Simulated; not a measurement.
# Run report: CH₇BFN, nudged elastic band

System: CH₇BFN.
Method: RHF/def2-SVP.

One setting was made poor on purpose. It belongs to a series of runs on one base structure; here: band between the two ends. Figures and captions count atoms from 1; the log counts them from 0 in places.

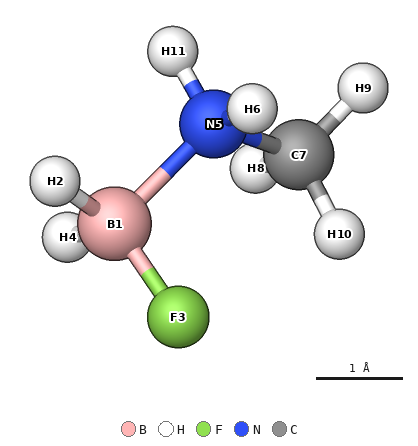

Figure 1. The input geometry (ball-and-stick view, seen at a tilt; atoms are numbered from 1 in the order of the input). Bond lengths as drawn: B–F 1.39 Å, B–H 1.22 Å, B–N 1.67 Å, C–H 1.09 Å, C–N 1.47 Å and H–N 1.01 Å.

**Summary**

```csv
quantity,value
outcome,converged
"highest image above the start",2.220 eV
"highest image above the end",2.448 eV
hardware,"1 thread of Intel Xeon @ 2.60GHz (Ice Lake), 24 GiB of memory available, shared host"
wall time,4.9 min
peak memory,0.2 GiB
```

A deliberately poor setting: straight start. Whether the highest image is a saddle point, and of what order, was not checked.

**Input file**
```yaml
crystal:
  periodic: [false, false, false]
  atoms:
    - { symbol: B, position_ang: [0.074836, 0.164266, 0.049817] }
    - { symbol: H, position_ang: [0.144291, -0.624559, 0.979896] }
    - { symbol: F, position_ang: [1.275731, 0.357352, -0.621051] }
    - { symbol: H, position_ang: [-0.891719, 0.019304, -0.68294] }
    - { symbol: "N", position_ang: [-0.182835, 1.634548, 0.801158] }
    - { symbol: H, position_ang: [0.584365, 1.76669, 1.441753] }
    - { symbol: C, position_ang: [-0.288247, 2.779892, -0.108871] }
    - { symbol: H, position_ang: [-1.140013, 2.625356, -0.766991] }
    - { symbol: H, position_ang: [-0.413585, 3.713124, 0.440607] }
    - { symbol: H, position_ang: [0.614003, 2.824482, -0.711867] }
    - { symbol: H, position_ang: [-1.013229, 1.546343, 1.364888] }
basis:
  gaussian: { orbitals: def2-SVP }
hamiltonian:
  xc: hf
neb:
  order_check: false
  images: 7
  f_tol: 0.03
  max_iterations: 60
  initial_path: linear
  final_atoms:
    - { symbol: B, position_ang: [0.44556067, 0.49544171, -0.87959211] }
    - { symbol: H, position_ang: [-1.34250572, 0.48784172, 3.15200096] }
    - { symbol: F, position_ang: [1.33379728, -0.47755239, -0.69415734] }
    - { symbol: H, position_ang: [-0.38988691, 0.36034576, -1.72841821] }
    - { symbol: "N", position_ang: [0.51609235, 1.63211896, -0.08267685] }
    - { symbol: H, position_ang: [1.24710914, 1.68183828, 0.60080121] }
    - { symbol: C, position_ang: [-0.34027328, 2.79122677, -0.15224813] }
    - { symbol: H, position_ang: [-1.1019515, 2.63781728, -0.91498159] }
    - { symbol: H, position_ang: [-0.84921572, 2.97402177, 0.79688731] }
    - { symbol: H, position_ang: [0.2195214, 3.69234258, -0.41436918] }
    - { symbol: H, position_ang: [-0.97464971, 0.53135558, 2.50315293] }
```

Launch command:
```bash
dft run input.yaml --threads 1 --pin off --max-ram 2048MiB --backend cpu --events-out ev --progress --plain --runs-dir out
```

**The program's output**
```
Engine: dft, x86_64-unknown-linux-gnu
Functional definition: HF
  exchange = exact_x
  correlation = 0
1012 factors; integrals over basis functions are off by at most 3.0e-4 eV
mean field evaluation 1: about -5994.9891 eV, gradient 3.1e1 eV
mean field evaluation 2: about -5995.1583 eV, gradient 3.1e1 eV
mean field evaluation 4: about -5997.4748 eV, gradient 3.6e0 eV
mean field evaluation 8: about -5997.5115 eV, gradient 1.5e-1 eV
mean field -5997.51157072 eV, -220.4044849646 hartree, gradient 2.3e-5 eV, S^2 0.000000; 0 other end points of the search recorded, 0 dependent functions left out
the calculation of the forces begins
reference -5997.51157072 eV, -220.4044849646 hartree; 17, 17 occupied and 74, 74 virtual orbitals, 1012 factors
1008 factors; integrals over basis functions are off by at most 4.4e-4 eV
mean field evaluation 16: about -5997.7057 eV, gradient 3.1e0 eV
mean field -5997.74012766 eV, -220.4128842774 hartree, gradient 3.4e-5 eV, S^2 0.000000; 0 other end points of the search recorded, 0 dependent functions left out
[... from here on the field's lines of each further geometry are left out, up to the last ...]
NEB iter   1: max|band force component| = 1.266e1 eV/Å  barrier→ = 7.0598 eV  barrier← = 7.2884 eV  Δτ_max = 0.2000 Å  (318 SCF iters)
NEB iter   2: max|band force component| = 4.176e0 eV/Å  barrier→ = 4.1259 eV  barrier← = 4.3545 eV  Δτ_max = 0.2000 Å  (264 SCF iters)
NEB iter   3: max|band force component| = 3.586e0 eV/Å  barrier→ = 3.1292 eV  barrier← = 3.3577 eV  Δτ_max = 0.1009 Å  (241 SCF iters)
NEB iter   4: max|band force component| = 2.714e0 eV/Å  barrier→ = 2.6029 eV  barrier← = 2.8315 eV  Δτ_max = 0.2000 Å  (242 SCF iters)
NEB iter   5: max|band force component| = 3.106e0 eV/Å  barrier→ = 2.2542 eV  barrier← = 2.4827 eV  Δτ_max = 0.1005 Å  (240 SCF iters)
NEB iter   6: max|band force component| = 1.550e0 eV/Å  barrier→ = 1.6834 eV  barrier← = 1.9119 eV  Δτ_max = 0.1990 Å  (243 SCF iters)
NEB iter   7: max|band force component| = 5.572e-1 eV/Å  barrier→ = 1.5273 eV  barrier← = 1.7559 eV  Δτ_max = 0.2000 Å  (242 SCF iters)
NEB iter   8: max|band force component| = 9.682e-1 eV/Å  barrier→ = 1.3542 eV  barrier← = 1.5828 eV  Δτ_max = 0.0952 Å  (239 SCF iters)
NEB iter   9: max|band force component| = 2.175e0 eV/Å  barrier→ = 1.3401 eV  barrier← = 1.5686 eV  CI = image 3  Δτ_max = 0.0993 Å  (246 SCF iters)
NEB iter  10: max|band force component| = 1.873e0 eV/Å  barrier→ = 1.5609 eV  barrier← = 1.7894 eV  CI = image 3  Δτ_max = 0.1981 Å  (248 SCF iters)
NEB iter  11: max|band force component| = 2.168e0 eV/Å  barrier→ = 2.3741 eV  barrier← = 2.6027 eV  CI = image 3  Δτ_max = 0.1969 Å  (240 SCF iters)
NEB iter  12: max|band force component| = 1.306e0 eV/Å  barrier→ = 2.4153 eV  barrier← = 2.6438 eV  CI = image 3  Δτ_max = 0.1982 Å  (241 SCF iters)
NEB iter  13: max|band force component| = 1.204e0 eV/Å  barrier→ = 2.1629 eV  barrier← = 2.3915 eV  CI = image 3  Δτ_max = 0.1111 Å  (241 SCF iters)
NEB iter  14: max|band force component| = 1.084e0 eV/Å  barrier→ = 2.3086 eV  barrier← = 2.5372 eV  CI = image 3  Δτ_max = 0.0794 Å  (246 SCF iters)
NEB iter  15: max|band force component| = 3.180e-1 eV/Å  barrier→ = 2.2551 eV  barrier← = 2.4836 eV  CI = image 3  Δτ_max = 0.0313 Å  (240 SCF iters)
NEB iter  16: max|band force component| = 1.269e-1 eV/Å  barrier→ = 2.2447 eV  barrier← = 2.4733 eV  CI = image 3  Δτ_max = 0.0535 Å  (228 SCF iters)
NEB iter  17: max|band force component| = 1.726e-1 eV/Å  barrier→ = 2.2372 eV  barrier← = 2.4658 eV  CI = image 3  Δτ_max = 0.0269 Å  (246 SCF iters)
NEB iter  18: max|band force component| = 1.382e-1 eV/Å  barrier→ = 2.2337 eV  barrier← = 2.4622 eV  CI = image 3  Δτ_max = 0.0269 Å  (237 SCF iters)
NEB iter  19: max|band force component| = 2.501e-1 eV/Å  barrier→ = 2.2307 eV  barrier← = 2.4592 eV  CI = image 3  Δτ_max = 0.0134 Å  (240 SCF iters)
NEB iter  20: max|band force component| = 1.021e-1 eV/Å  barrier→ = 2.2293 eV  barrier← = 2.4579 eV  CI = image 3  Δτ_max = 0.0269 Å  (229 SCF iters)
NEB iter  21: max|band force component| = 7.446e-2 eV/Å  barrier→ = 2.2269 eV  barrier← = 2.4555 eV  CI = image 3  Δτ_max = 0.0535 Å  (241 SCF iters)
NEB iter  22: max|band force component| = 1.172e-1 eV/Å  barrier→ = 2.2233 eV  barrier← = 2.4519 eV  CI = image 3  Δτ_max = 0.0269 Å  (248 SCF iters)
NEB iter  23: max|band force component| = 4.943e-2 eV/Å  barrier→ = 2.2220 eV  barrier← = 2.4506 eV  CI = image 3  Δτ_max = 0.0535 Å  (251 SCF iters)
NEB iter  24: max|band force component| = 2.750e-2 eV/Å  barrier→ = 2.2207 eV  barrier← = 2.4492 eV  CI = image 3  Δτ_max = 0.0327 Å  (250 SCF iters)
NEB iter  25: max|band force component| = 4.100e-2 eV/Å  barrier→ = 2.2200 eV  barrier← = 2.4486 eV  CI = image 3  Δτ_max = 0.0535 Å  (36 SCF iters)
NEB iter  26: max|band force component| = 2.983e-2 eV/Å  barrier→ = 2.2198 eV  barrier← = 2.4484 eV  CI = image 3  Δτ_max = 0.0211 Å  (250 SCF iters)
NEB iter  27: max|band force component| = 4.121e-2 eV/Å  barrier→ = 2.2198 eV  barrier← = 2.4483 eV  CI = image 3  Δτ_max = 0.0106 Å  (37 SCF iters)
NEB iter  28: max|band force component| = 1.178e-1 eV/Å  barrier→ = 2.2197 eV  barrier← = 2.4482 eV  CI = image 3  Δτ_max = 0.0053 Å  (222 SCF iters)
NEB iter  29: max|band force component| = 6.169e-2 eV/Å  barrier→ = 2.2197 eV  barrier← = 2.4482 eV  CI = image 3  Δτ_max = 0.0053 Å  (207 SCF iters)
the calculation of the forces begins
reference -5997.73403769 eV, -220.4126604751 hartree; 17, 17 occupied and 74, 74 virtual orbitals, 1006 factors
1013 factors; integrals over basis functions are off by at most 1.3e-3 eV
mean field -5995.29191472 eV, -220.3229141110 hartree, gradient 2.4e-5 eV, S^2 0.000000; 1 other end points of the search recorded, 0 dependent functions left out
the calculation of the forces begins
reference -5995.29191472 eV, -220.3229141110 hartree; 17, 17 occupied and 74, 74 virtual orbitals, 1013 factors
NEB iter  30: max|band force component| = 1.392e-2 eV/Å  barrier→ = 2.2197 eV  barrier← = 2.4482 eV  CI = image 3  Δτ_max = 0.0000 Å  (463 SCF iters)
```

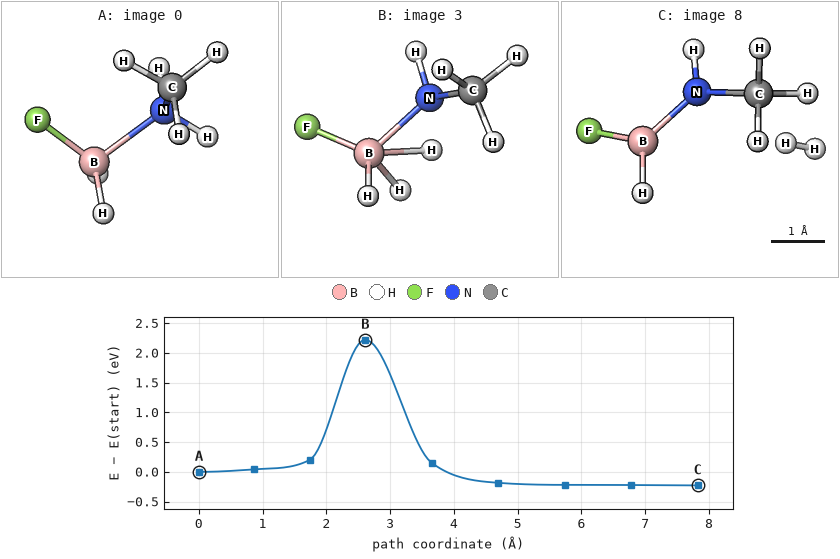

Figure 2. Images of the last band (counted from 0; ball-and-stick, seen at a tilt) above the energy along the path; the line is a cubic interpolation that uses the forces. The highest image is number 3, 2.220 eV above the start and 2.448 eV above the end (the climbing image); the end lies 0.229 eV below the start. The path is 7.82 Å long. The band converged in 30 iterations.

```
Total energy: -5995.29191472 eV, -220.3229141110 hartree
Atom 0 at     0.101280     0.307401     0.013627 Å, force    -0.002096    -0.000494     0.005694 eV/Å
Atom 1 at    -0.680712    -0.210181     1.097394 Å, force     0.002608     0.000975    -0.002459 eV/Å
Atom 2 at     1.280161    -0.351593     0.049263 Å, force     0.000661    -0.000764    -0.000935 eV/Å
Atom 3 at    -0.610841     0.188265    -0.947303 Å, force    -0.000617     0.000265    -0.000157 eV/Å
Atom 4 at     0.164399     1.744185     0.612941 Å, force    -0.002187     0.000655    -0.001695 eV/Å
Atom 5 at     1.044355     1.928184     1.061056 Å, force    -0.000413    -0.000332     0.001444 eV/Å
Atom 6 at    -0.388070     2.882181    -0.094813 Å, force     0.000758    -0.000086    -0.000199 eV/Å
Atom 7 at    -1.415147     2.669777    -0.387371 Å, force     0.000007     0.000194     0.000183 eV/Å
Atom 8 at    -0.400302     3.764874     0.544815 Å, force     0.000274    -0.000003     0.000001 eV/Å
Atom 9 at     0.177258     3.115902    -1.001254 Å, force    -0.000028    -0.000130    -0.000141 eV/Å
Atom 10 at    -0.508784     0.767804     1.238042 Å, force     0.001034    -0.000281    -0.001736 eV/Å
Dipole moment:    -0.175188     0.614419     0.186913 e Å
this run last wrote the band of iteration 30 to [file]; this run last wrote the band within `neb.f_tol` of iteration 26 to [file]
```

**The last band as extended XYZ (Å, eV, eV/Å)**
```
11
Properties=species:S:1:pos:R:3:forces:R:3 image=0 energy=-5997.51157
B     0.0748    0.1643    0.0498   -0.0035  -0.0079  -0.0039
H     0.1443   -0.6246    0.9799   -0.0021   0.0034  -0.0227
F     1.2757    0.3574   -0.6211   -0.0201  -0.0046   0.0115
H    -0.8917    0.0193   -0.6829    0.0245   0.0003   0.0148
N    -0.1828    1.6345    0.8012   -0.0053   0.0277   0.0052
H     0.5844    1.7667    1.4418   -0.0051  -0.0004  -0.0059
C    -0.2882    2.7799   -0.1089    0.0008  -0.0063  -0.0084
H    -1.1400    2.6254   -0.7670    0.0176   0.0065   0.0134
H    -0.4136    3.7131    0.4406   -0.0003  -0.0109  -0.0105
H     0.6140    2.8245   -0.7119   -0.0163  -0.0015   0.0091
H    -1.0132    1.5463    1.3649    0.0097  -0.0064  -0.0025
11
Properties=species:S:1:pos:R:3:forces:R:3 image=1 energy=-5997.46965
B     0.0762    0.1528    0.0286   -0.0013   0.0019   0.0008
H    -0.2339   -0.6449    0.8981    0.0330  -0.0166   0.0044
F     1.4235    0.1267   -0.3065   -0.0007   0.0330  -0.0324
H    -0.6730    0.1926   -0.9312   -0.0243  -0.0029   0.0139
N    -0.0910    1.6480    0.7840   -0.0133  -0.0030   0.0082
H     0.7832    1.7840    1.2682   -0.0164  -0.0084   0.0168
C    -0.3757    2.7889   -0.0903    0.0074  -0.0035  -0.0020
H    -1.3394    2.6332   -0.5672    0.0093   0.0042  -0.0102
H    -0.3950    3.7234    0.4708    0.0119   0.0005  -0.0078
H     0.3882    2.8431   -0.8610    0.0171  -0.0177   0.0046
H    -0.7996    1.5590    1.4929   -0.0227   0.0124   0.0036
11
Properties=species:S:1:pos:R:3:forces:R:3 image=2 energy=-5997.31118
B     0.0492    0.1308    0.0093   -0.0766  -0.1769   0.0091
H    -0.6035   -0.4636    0.8613    0.0636  -0.2271  -0.1924
F     1.3764   -0.2541   -0.0313    0.0558   0.0672  -0.0839
H    -0.5003    0.2366   -1.0687    0.0575   0.0383  -0.0879
N     0.0687    1.6738    0.6922   -0.0823  -0.0663   0.0688
H     0.9945    1.8414    1.0560   -0.0208  -0.0926  -0.0358
C    -0.4281    2.8334   -0.0529   -0.0183  -0.0459   0.0280
H    -1.4339    2.6260   -0.4066   -0.0097  -0.0273  -0.0075
H    -0.4469    3.7260    0.5734    0.0017  -0.0273   0.0035
H     0.2067    3.0214   -0.9167    0.0284  -0.1198   0.0502
H    -0.5192    1.4351    1.4705    0.0007   0.6777   0.2478
11
Properties=species:S:1:pos:R:3:forces:R:3 image=3 energy=-5995.29191
B     0.1013    0.3074    0.0136   -0.0021  -0.0005   0.0057
H    -0.6807   -0.2102    1.0974    0.0026   0.0010  -0.0025
F     1.2802   -0.3516    0.0493    0.0007  -0.0008  -0.0009
H    -0.6108    0.1883   -0.9473   -0.0006   0.0003  -0.0002
N     0.1644    1.7442    0.6129   -0.0022   0.0007  -0.0017
H     1.0444    1.9282    1.0611   -0.0004  -0.0003   0.0014
C    -0.3881    2.8822   -0.0948    0.0008  -0.0001  -0.0002
H    -1.4151    2.6698   -0.3874    0.0000   0.0002   0.0002
H    -0.4003    3.7649    0.5448    0.0003   0.0000   0.0000
H     0.1773    3.1159   -1.0013    0.0000  -0.0001  -0.0001
H    -0.5088    0.7678    1.2380    0.0010  -0.0003  -0.0017
11
Properties=species:S:1:pos:R:3:forces:R:3 image=4 energy=-5997.35851
B     0.2911    0.5004   -0.2383    0.1877   0.1757  -0.2296
H    -0.8710   -0.3151    1.6023   -0.2059  -0.1199   0.3540
F     1.2198   -0.4053    0.0516   -0.0217  -0.0300   0.0454
H    -0.6232    0.1858   -0.9465    0.0766   0.0175  -0.0663
N     0.4182    1.7978    0.2618    0.1898   0.0304  -0.2719
H     1.1869    2.0007    0.8688    0.0621   0.0615  -0.0804
C    -0.3631    2.9272   -0.1798    0.0266   0.0407  -0.0602
H    -1.4055    2.6443   -0.3311    0.0285  -0.0202   0.0057
H    -0.3433    3.7325    0.5543    0.0090  -0.0357   0.0389
H     0.0187    3.3197   -1.1231   -0.0747   0.2019  -0.0558
H    -0.7650    0.4187    1.6665   -0.2779  -0.3217   0.3202
11
Properties=species:S:1:pos:R:3:forces:R:3 image=5 energy=-5997.69648
B     0.3043    0.5209   -0.3794    0.0054   0.0037  -0.0127
H    -0.9620   -0.4557    2.1811   -0.0152  -0.0179   0.0422
F     1.2239   -0.3975   -0.0942    0.0047   0.0027  -0.0098
H    -0.6902    0.1812   -0.9549    0.0028   0.0016  -0.0071
N     0.5263    1.8395    0.0003    0.0094   0.0042  -0.0185
H     1.3854    2.0558    0.4671    0.0127   0.0065  -0.0263
C    -0.3359    2.9669   -0.2597    0.0033   0.0016  -0.0058
H    -1.3332    2.6178   -0.5218    0.0081  -0.0030  -0.0224
H    -0.4287    3.6030    0.6222   -0.0127  -0.0121   0.0106
H     0.0305    3.5852   -1.0830    0.0072   0.0276   0.0080
H    -0.9568    0.2895    2.2088   -0.0258  -0.0149   0.0418
11
Properties=species:S:1:pos:R:3:forces:R:3 image=6 energy=-5997.73113
B     0.2074    0.5285   -0.4854   -0.0011  -0.0010   0.0018
H    -0.6631   -0.4864    2.6862    0.0025  -0.0006  -0.0003
F     1.0638   -0.4350   -0.1536   -0.0014   0.0009   0.0007
H    -0.7944    0.2318   -1.0723   -0.0004   0.0005   0.0003
N     0.5037    1.8411   -0.1413   -0.0016   0.0018  -0.0005
H     1.3590    2.0160    0.3497    0.0000   0.0001  -0.0006
C    -0.3035    3.0069   -0.4040    0.0015   0.0013  -0.0014
H    -1.2132    2.7124   -0.9240    0.0013   0.0006  -0.0030
H    -0.5953    3.5120    0.5196   -0.0011   0.0011  -0.0015
H     0.2216    3.7304   -1.0320    0.0017   0.0009  -0.0003
H    -1.0222    0.1492    2.8434   -0.0014  -0.0057   0.0048
11
Properties=species:S:1:pos:R:3:forces:R:3 image=7 energy=-5997.73404
B     0.2516    0.4637   -0.6678    0.0005  -0.0002  -0.0022
H    -0.9167    0.0103    3.2294   -0.0031   0.0039   0.0049
F     1.1447   -0.4943   -0.4345    0.0010  -0.0005  -0.0031
H    -0.7285    0.1966   -1.3034    0.0012   0.0001  -0.0031
N     0.4847    1.7385   -0.1658   -0.0004  -0.0007   0.0000
H     1.3297    1.8929    0.3494   -0.0004  -0.0014   0.0008
C    -0.3519    2.9014   -0.3366   -0.0004  -0.0008   0.0010
H    -1.2463    2.6298   -0.8942    0.0000  -0.0004   0.0002
H    -0.6690    3.3150    0.6232   -0.0010  -0.0020   0.0015
H     0.1608    3.6910   -0.8908   -0.0003   0.0001   0.0022
H    -0.6955    0.4620    2.6774    0.0027   0.0019  -0.0021
11
Properties=species:S:1:pos:R:3:forces:R:3 image=8 energy=-5997.74013
B     0.2857    0.3889   -0.8425   -0.0022   0.0019   0.0017
H    -0.9031    0.7943    3.3852    0.0049  -0.0001  -0.0095
F     1.1925   -0.5730   -0.6924   -0.0026  -0.0001  -0.0020
H    -0.6632    0.1831   -1.5455    0.0077   0.0019   0.0036
N     0.4689    1.5963   -0.1787    0.0096  -0.0051   0.0045
H     1.2907    1.7025    0.3847   -0.0122  -0.0009  -0.0083
C    -0.3900    2.7542   -0.2375   -0.0088   0.0081  -0.0019
H    -1.2534    2.5375   -0.8644    0.0120   0.0039   0.0084
H    -0.7571    3.0345    0.7524    0.0030  -0.0004  -0.0116
H     0.1252    3.6184   -0.6639   -0.0071  -0.0090   0.0052
H    -0.6326    0.7701    2.6891   -0.0043  -0.0002   0.0098
```
